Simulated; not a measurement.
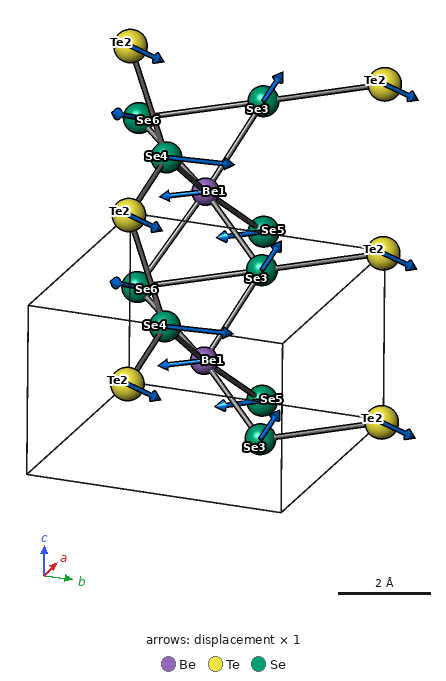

A relaxation of a crystal of BeTeSe₄ (built on the AlSbO4-65 type type). The starting structure is drawn; blue arrows show the displacements (the part carried along by the change of the cell is left out), at their true length.

The picture is a ball-and-stick view of the cell of the calculation, repeated 1 × 1 × 2 with one cell outlined, seen from a free direction.

Case: shaken.

All numbers below come from DFT, PBEsol, plane waves, PAW. Set-up: plane-wave cutoff 420 eV; k-point mesh 4 × 4 × 4; occupations fermi dirac; smearing width 0.05 eV; no spin polarisation; cell and atoms relaxed; force threshold 0.01 eV/Å; at most 120 steps.

Question: Which element moves most?

Answer: Selenium: up to 1.58 Å, against 1.04 Å for beryllium.

Question: What happened in the run?

Answer: Se4 moves most relative to the cell: 1.58 Å along +b. By element the largest moves are Se 1.58 Å, Be 1.04 Å, Te 0.92 Å. Cell: a 5.969 → 5.793 Å (−2.9 %), b 6.020 → 6.842 Å (+13.7 %), c 3.929 → 3.589 Å (−8.7 %), α 89.9° → 97.2°, β 88.7° → 85.2°, γ 90.8° → 83.0°. Volume −1.3 %. Near-neighbour distances that change, for instance: Be1–Se3 2.376 → 3.866 Å, Se3–Se6 2.840 → 4.292 Å, Se4–Se5 4.475 → 3.102 Å, Te2–Se5 2.747 → 4.066 Å. New bonds form, among them: Se3–Se4 (3.43 → 2.49 Å), Se3–Se5 (3.14 → 2.35 Å), Te2–Se6 (4.25 → 2.98 Å). Bonds break, among them: Se3–Se6 (2.84 → 4.29 Å), Te2–Se5 (2.75 → 4.07 Å), Te2–Se5 (2.76 → 3.81 Å). Bond angles that change, for instance: Se4–Be1–Se5 170.6° → 97.7°, Be1–Se4–Te2 132.1° → 83.4°, Se5–Be1–Se6 98.5° → 135.0°. The space group stays P1 (No. 1). After 39 accepted moves (45 points after the start) the energy has fallen by 1.623 eV per cell of the calculation. The largest force component goes from 1.7 to 0.0048 eV/Å. The pressure goes from 0.26 to 0.00 GPa. The line search rejected the trial steps at points 10, 34, 36, 39 of the run. The SCF was repeated twice at an unchanged geometry on a basis and grid sized afresh for the cell, which shifted the energy by 4.6 meV per cell of the calculation at most. Cost: 9.6 min on 2 threads of Arm Neoverse V2 (shared host), peak memory 0.62 GiB.

Limits of the set-up: the k-point mesh is coarse for a cell with partly filled bands.
